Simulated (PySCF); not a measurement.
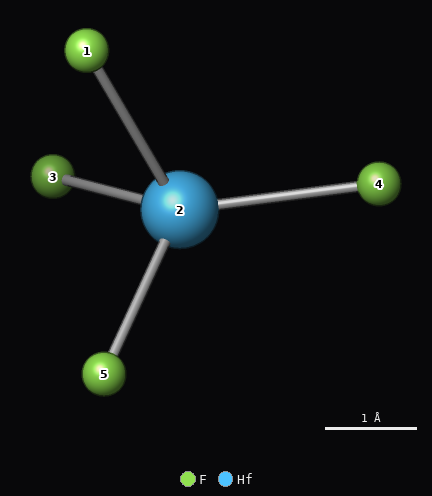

The structure as given in the input (ball-and-stick view, seen at a tilt; atoms are numbered from 1 in the order of the input). Sticks mark near contacts.

# Run report: HfF$_{4}$, geometry relaxation (part 1 of 2)

HfF$_{4}$, computed with PBE0/def2-TZVP, RKS, dispersion D4, core potentials def2-svp (PySCF 2.14.0).

The geometry: force field. Figures and captions count atoms from 1; the log counts them from 0 in places.

### Log
```
#|     Arguments passed to driver run_optimizer():      |#
customengine              <pyscf.geomopt.geometric_solver.PySCFEngine object>
maxiter                   100
----------------------------------------------------------
Custom engine selected.
Bonds will be generated from interatomic distances less than 1.20 times sum of covalent radii
15 internal coordinates being used (instead of 15 Cartesians)
Internal coordinate system (atoms numbered from 1):
Distance 1-2
Distance 2-3
Distance 2-4
Distance 2-5
Angle 1-2-3
Angle 1-2-4
Angle 1-2-5
Angle 3-2-4
Angle 4-2-5
Out-of-Plane 2-3-5-4
Translation-X 1-5
Translation-Y 1-5
Translation-Z 1-5
Rotation-A 1-5
Rotation-B 1-5
Rotation-C 1-5
<class 'geometric.internal.Distance'> : 4
<class 'geometric.internal.Angle'> : 5
<class 'geometric.internal.OutOfPlane'> : 1
<class 'geometric.internal.TranslationX'> : 1
<class 'geometric.internal.TranslationY'> : 1
<class 'geometric.internal.TranslationZ'> : 1
<class 'geometric.internal.RotationA'> : 1
<class 'geometric.internal.RotationB'> : 1
<class 'geometric.internal.RotationC'> : 1
> ===== Optimization Info: ====
> Job type: Energy minimization
> Maximum number of optimization cycles: 100
> Initial / maximum trust radius (Angstrom): 0.100 / 0.300
> Convergence Criteria:
> Will converge when all 5 criteria are reached:
>  |Delta-E| < 1.00e-06
>  RMS-Grad  < 3.00e-04
>  Max-Grad  < 4.50e-04
>  RMS-Disp  < 1.20e-03
>  Max-Disp  < 1.80e-03
> === End Optimization Info ===

Geometry optimization cycle 1
Cartesian coordinates (Angstrom)
 Atom        New coordinates             dX        dY        dZ
   F  -0.984100  -0.209400   1.987200    0.000000  0.000000  0.000000
  Hf   0.036400  -0.088000  -0.290500    0.000000  0.000000  0.000000
   F   2.025600  -1.031700   0.355400    0.000000  0.000000  0.000000
   F  -1.534900  -0.829500  -1.699400    0.000000  0.000000  0.000000
   F   0.506900   2.085000  -0.394100    0.000000  0.000000  0.000000

WARN: Mole.unit (angstrom) is changed to Bohr

converged SCF energy = -447.299616426342
--------------- DFRKS_Scanner gradients ---------------
         x                y                z
0 F    -0.0359986758    -0.0037497716     0.0891193608
1 Hf    -0.0004789018    -0.0273870835    -0.0689713304
2 F     0.0867988691    -0.0369045183     0.0367230065
3 F    -0.0729251971    -0.0309709069    -0.0583330544
4 F     0.0226030302     0.0990148564     0.0014606516
----------------------------------------------
cycle 1: E = -447.299616426  dE = -447.3  norm(grad) = 0.212135
Step    0 : Gradient = 9.487e-02/1.016e-01 (rms/max) Energy = -447.2996164263
Hessian Eigenvalues: 5.00000e-02 5.00000e-02 5.00000e-02 ... 2.50000e-01 2.50000e-01 2.50000e-01

Geometry optimization cycle 2
Cartesian coordinates (Angstrom)
 Atom        New coordinates             dX        dY        dZ
   F  -0.952740  -0.197131   1.904310    0.031360  0.012269 -0.082890
  Hf   0.044963  -0.071942  -0.254653    0.008563  0.016058  0.035847
   F   1.925530  -1.013725   0.312982   -0.100070  0.017975 -0.042418
   F  -1.428318  -0.785020  -1.610865    0.106582  0.044480  0.088535
   F   0.460472   1.994201  -0.393165   -0.046428 -0.090799  0.000935
converged SCF energy = -447.38424503051
--------------- DFRKS_Scanner gradients ---------------
         x                y                z
0 F    -0.0371924220    -0.0043640068     0.0886286864
1 Hf     0.0041422956    -0.0191922957    -0.0717312152
2 F     0.0780712520    -0.0353881159     0.0325864213
3 F    -0.0627074345    -0.0266506324    -0.0499116977
4 F     0.0177291027     0.0855906763     0.0004345624
----------------------------------------------
cycle 2: E = -447.384245031  dE = -0.0846286  norm(grad) = 0.194863
Step    1 : Displace = 1.033e-01/1.455e-01 (rms/max) Trust = 1.000e-01 (=) Grad = 8.715e-02/9.622e-02 (rms/max) E (change) = -447.3842450305 (-8.463e-02) Quality = 1.051
Hessian Eigenvalues: 2.80768e-02 5.00000e-02 5.00000e-02 ... 2.50000e-01 2.50000e-01 2.51411e-01

Geometry optimization cycle 3
Cartesian coordinates (Angstrom)
 Atom        New coordinates             dX        dY        dZ
   F  -0.906795  -0.180070   1.769172    0.045945  0.017061 -0.135137
  Hf   0.041818  -0.056090  -0.187963   -0.003145  0.015852  0.066690
   F   1.780721  -0.962641   0.246373   -0.144809  0.051084 -0.066610
   F  -1.286543  -0.731617  -1.487057    0.141775  0.053403  0.123808
   F   0.419779   1.856923  -0.382076   -0.040693 -0.137278  0.011089
converged SCF energy = -447.485239236272
--------------- DFRKS_Scanner gradients ---------------
         x                y                z
0 F    -0.0338669990    -0.0044695932     0.0767149330
1 Hf     0.0125970828    -0.0034223364    -0.0757574954
2 F     0.0454379873    -0.0204098854     0.0203454392
3 F    -0.0322778361    -0.0124039130    -0.0229402082
4 F     0.0081934882     0.0406542283     0.0016274106
----------------------------------------------
cycle 3: E = -447.485239236  dE = -0.100994  norm(grad) = 0.138929
Step    2 : Displace = 1.499e-01/1.958e-01 (rms/max) Trust = 1.414e-01 (+) Grad = 6.213e-02/8.398e-02 (rms/max) E (change) = -447.4852392363 (-1.010e-01) Quality = 0.911
Hessian Eigenvalues: 4.48910e-02 5.00000e-02 5.00000e-02 ... 2.50000e-01 2.50038e-01 2.51610e-01

Geometry optimization cycle 4
Cartesian coordinates (Angstrom)
 Atom        New coordinates             dX        dY        dZ
   F  -0.788001  -0.153184   1.482483    0.118794  0.026886 -0.286689
  Hf   0.008311  -0.049069  -0.046147   -0.033507  0.007021  0.141816
   F   1.604001  -0.909023   0.199627   -0.176720  0.053618 -0.046746
   F  -1.163476  -0.704908  -1.339855    0.123067  0.026709  0.147202
   F   0.384920   1.745101  -0.337043   -0.034859 -0.111822  0.045032
converged SCF energy = -447.505522648975
--------------- DFRKS_Scanner gradients ---------------
         x                y                z
0 F     0.0662843529     0.0084512918    -0.1240237045
1 Hf    -0.0333394017    -0.0190040111     0.0982575351
2 F    -0.0453585797     0.0284923490    -0.0032372813
3 F     0.0179978781     0.0139284175     0.0233448798
4 F    -0.0054661993    -0.0317717915     0.0059131270
----------------------------------------------
cycle 4: E = -447.505522649  dE = -0.0202834  norm(grad) = 0.189713
Step    3 : Displace = 2.039e-01/3.117e-01 (rms/max) Trust = 2.000e-01 (+) Grad = 8.484e-02/1.409e-01 (rms/max) E (change) = -447.5055226490 (-2.028e-02) Quality = 0.240
Hessian Eigenvalues: 4.99999e-02 5.00000e-02 5.00000e-02 ... 2.50000e-01 2.51523e-01 3.03316e-01

Geometry optimization cycle 5
Cartesian coordinates (Angstrom)
 Atom        New coordinates             dX        dY        dZ
   F  -0.876026  -0.158543   1.646542   -0.088025 -0.005359  0.164060
  Hf   0.034707  -0.033293  -0.082376    0.026396  0.015776 -0.036229
   F   1.658230  -0.962134   0.162486    0.054228 -0.053111 -0.037140
   F  -1.149355  -0.710276  -1.389737    0.014121 -0.005367 -0.049882
   F   0.376443   1.792237  -0.380771   -0.008477  0.047136 -0.043728
converged SCF energy = -447.528390963963
--------------- DFRKS_Scanner gradients ---------------
         x                y                z
0 F    -0.0126863097    -0.0019461562     0.0265321163
1 Hf     0.0203864752     0.0006932268    -0.0409536566
2 F    -0.0055005878     0.0042740472     0.0046517443
3 F     0.0001926869     0.0034865010     0.0063334342
4 F    -0.0022261922    -0.0064064727     0.0037048093
----------------------------------------------
cycle 5: E = -447.528390964  dE = -0.0228683  norm(grad) = 0.0560729
Step    4 : Displace = 1.010e-01/1.866e-01 (rms/max) Trust = 1.000e-01 (-) Grad = 2.508e-02/4.575e-02 (rms/max) E (change) = -447.5283909640 (-2.287e-02) Quality = 0.525
Hessian Eigenvalues: 4.99994e-02 5.00000e-02 5.00000e-02 ... 2.49936e-01 2.50720e-01 4.06496e-01

Geometry optimization cycle 6
Cartesian coordinates (Angstrom)
 Atom        New coordinates             dX        dY        dZ
   F  -0.893414  -0.156546   1.630994   -0.017388  0.001997 -0.015549
  Hf  -0.007770  -0.036070  -0.047145   -0.042477 -0.002778  0.035230
   F   1.695647  -0.957487   0.141902    0.037418  0.004647 -0.020584
   F  -1.161191  -0.727238  -1.404841   -0.011835 -0.016962 -0.015103
   F   0.403189   1.799573  -0.378757    0.026747  0.007336  0.002014
converged SCF energy = -447.529909079028
--------------- DFRKS_Scanner gradients ---------------
         x                y                z
0 F    -0.0016244427    -0.0004482864     0.0058219367
1 Hf    -0.0179598381     0.0018841389    -0.0061185947
2 F     0.0217247613    -0.0086991688     0.0049384728
3 F    -0.0057915453    -0.0016615909    -0.0040155850
4 F     0.0037770689     0.0089970877    -0.0004057023
----------------------------------------------
cycle 6: E = -447.529909079  dE = -0.00151812  norm(grad) = 0.0334681
Step    5 : Displace = 3.686e-02/5.599e-02 (rms/max) Trust = 1.000e-01 (=) Grad = 1.497e-02/2.392e-02 (rms/max) E (change) = -447.5299090790 (-1.518e-03) Quality = 0.527
Hessian Eigenvalues: 4.99526e-02 5.00000e-02 5.00000e-02 ... 2.50056e-01 3.38393e-01 3.79388e-01

Geometry optimization cycle 7
Cartesian coordinates (Angstrom)
 Atom        New coordinates             dX        dY        dZ
   F  -0.883171  -0.152248   1.622217    0.010243  0.004298 -0.008777
  Hf   0.021312  -0.023111  -0.027915    0.029082  0.012960  0.019230
   F   1.636390  -0.992292   0.114233   -0.059258 -0.034806 -0.027669
   F  -1.115822  -0.734491  -1.393872    0.045369 -0.007253  0.010969
   F   0.369025   1.819278  -0.387335   -0.034165  0.019704 -0.008577
converged SCF energy = -447.53156660302
--------------- DFRKS_Scanner gradients ---------------
         x                y                z
0 F     0.0018503206     0.0003064270    -0.0034876344
1 Hf     0.0080591264    -0.0063157919     0.0088115044
2 F    -0.0039008333     0.0021993378     0.0009376470
3 F    -0.0061079444    -0.0023296152    -0.0052646013
4 F     0.0001537347     0.0060519932    -0.0008874096
----------------------------------------------
cycle 7: E = -447.531566603  dE = -0.00165752  norm(grad) = 0.0180827
Step    6 : Displace = 4.659e-02/6.966e-02 (rms/max) Trust = 1.000e-01 (=) Grad = 8.087e-03/1.351e-02 (rms/max) E (change) = -447.5315666030 (-1.658e-03) Quality = 0.881
Hessian Eigenvalues: 4.98913e-02 5.00000e-02 5.00000e-02 ... 2.50155e-01 3.40927e-01 4.33740e-01

Geometry optimization cycle 8
Cartesian coordinates (Angstrom)
 Atom        New coordinates             dX        dY        dZ
   F  -0.914633  -0.151791   1.637057   -0.031463  0.000457  0.014840
  Hf  -0.005206  -0.021187  -0.019977   -0.026519  0.001924  0.007938
   F   1.635443  -0.961970   0.077283   -0.000947  0.030322 -0.036950
   F  -1.082528  -0.725754  -1.383892    0.033294  0.008737  0.009980
   F   0.389653   1.780835  -0.391816    0.020628 -0.038443 -0.004481
converged SCF energy = -447.531541538182
--------------- DFRKS_Scanner gradients ---------------
         x                y                z
0 F     0.0014829187     0.0001653235    -0.0021907580
1 Hf    -0.0061069659     0.0011061638    -0.0093379035
2 F    -0.0018097530     0.0023768538    -0.0000316620
3 F     0.0072300238     0.0049374147     0.0097090931
4 F    -0.0008147139    -0.0086205379     0.0019026191
----------------------------------------------
cycle 8: E = -447.531541538  dE = 2.50648e-05  norm(grad) = 0.0197783
Step    7 : Displace = 3.846e-02/4.707e-02 (rms/max) Trust = 1.414e-01 (+) Grad = 8.845e-03/1.307e-02 (rms/max) E (change) = -447.5315415382 (+2.506e-05) Quality = -0.037
Hessian Eigenvalues: 4.98290e-02 4.99825e-02 5.00000e-02 ... 2.50109e-01 3.63284e-01 5.08400e-01

Geometry optimization cycle 9
Cartesian coordinates (Angstrom)
 Atom        New coordinates             dX        dY        dZ
   F  -0.904471  -0.148942   1.633110    0.010162  0.002849 -0.003947
  Hf   0.008891  -0.015943  -0.021555    0.014097  0.005244 -0.001578
   F   1.636076  -0.988057   0.089279    0.000633 -0.026086  0.011997
   F  -1.088659  -0.729934  -1.390578   -0.006131 -0.004180 -0.006687
   F   0.371458   1.803885  -0.392024   -0.018195  0.023050 -0.000208
converged SCF energy = -447.531971885774
--------------- DFRKS_Scanner gradients ---------------
         x                y                z
0 F     0.0005291107    -0.0000222603    -0.0008282076
1 Hf    -0.0005831004     0.0020693371    -0.0016032489
2 F     0.0003060604    -0.0002697940     0.0004031111
3 F     0.0004781557     0.0006853891     0.0014622197
4 F    -0.0007544445    -0.0025581240     0.0006197228
----------------------------------------------
cycle 9: E = -447.531971886  dE = -0.000430348  norm(grad) = 0.00433839
Step    8 : Displace = 2.068e-02/2.967e-02 (rms/max) Trust = 1.923e-02 (-) Grad = 1.940e-03/2.738e-03 (rms/max) E (change) = -447.5319718858 (-4.303e-04) Quality = 0.957
Hessian Eigenvalues: 4.98075e-02 4.99651e-02 4.99999e-02 ... 2.51412e-01 3.31153e-01 5.76986e-01

Geometry optimization cycle 10
Cartesian coordinates (Angstrom)
 Atom        New coordinates             dX        dY        dZ
   F  -0.912731  -0.152748   1.641138   -0.008260 -0.003806  0.008028
  Hf  -0.000391  -0.021213  -0.017076   -0.009282 -0.005270  0.004480
   F   1.633347  -0.968974   0.082330   -0.002728  0.019082 -0.006950
   F  -1.088482  -0.734999  -1.400057    0.000177 -0.005065 -0.009479
   F   0.392792   1.804334  -0.391456    0.021334  0.000449  0.000568
converged SCF energy = -447.531930971919
--------------- DFRKS_Scanner gradients ---------------
         x                y                z
0 F    -0.0000193840     0.0001280813     0.0001833766
1 Hf     0.0010445934    -0.0058998790     0.0014332271
2 F    -0.0017351712     0.0020274851    -0.0002028656
3 F    -0.0007351825    -0.0001303270    -0.0005594438
4 F     0.0014258185     0.0038189522    -0.0008134351
----------------------------------------------
cycle 10: E = -447.531930972  dE = 4.09139e-05  norm(grad) = 0.00795716
Step    9 : Displace = 1.569e-02/2.021e-02 (rms/max) Trust = 2.720e-02 (+) Grad = 3.559e-03/6.161e-03 (rms/max) E (change) = -447.5319309719 (+4.091e-05) Quality = -0.647
Hessian Eigenvalues: 4.86730e-02 4.99285e-02 4.99998e-02 ... 2.87390e-01 3.26869e-01 7.30015e-01

Geometry optimization cycle 11
Cartesian coordinates (Angstrom)
 Atom        New coordinates             dX        dY        dZ
   F  -0.909888  -0.150528   1.638183    0.002843  0.002220 -0.002955
  Hf   0.004702  -0.017302  -0.018240    0.005093  0.003911 -0.001164
   F   1.632396  -0.980181   0.084455   -0.000951 -0.011207  0.002125
   F  -1.084688  -0.733194  -1.397634    0.003794  0.001805  0.002423
   F   0.382111   1.807980  -0.392155   -0.010681  0.003646 -0.000700
converged SCF energy = -447.531990791644
--------------- DFRKS_Scanner gradients ---------------
         x                y                z
0 F    -0.0000040269     0.0000406153     0.0001189448
1 Hf     0.0010459069    -0.0030336827     0.0005792501
2 F    -0.0010868127     0.0009673526    -0.0000389423
3 F    -0.0004989214    -0.0000708820    -0.0001988547
4 F     0.0005138199     0.0020114888    -0.0004204713
```

The PySCF run behind this (5 atoms in its input) took 7.7 min of wall time on one thread of Intel Xeon at 2.7 GHz. The host was shared with other jobs, which can slow a run.
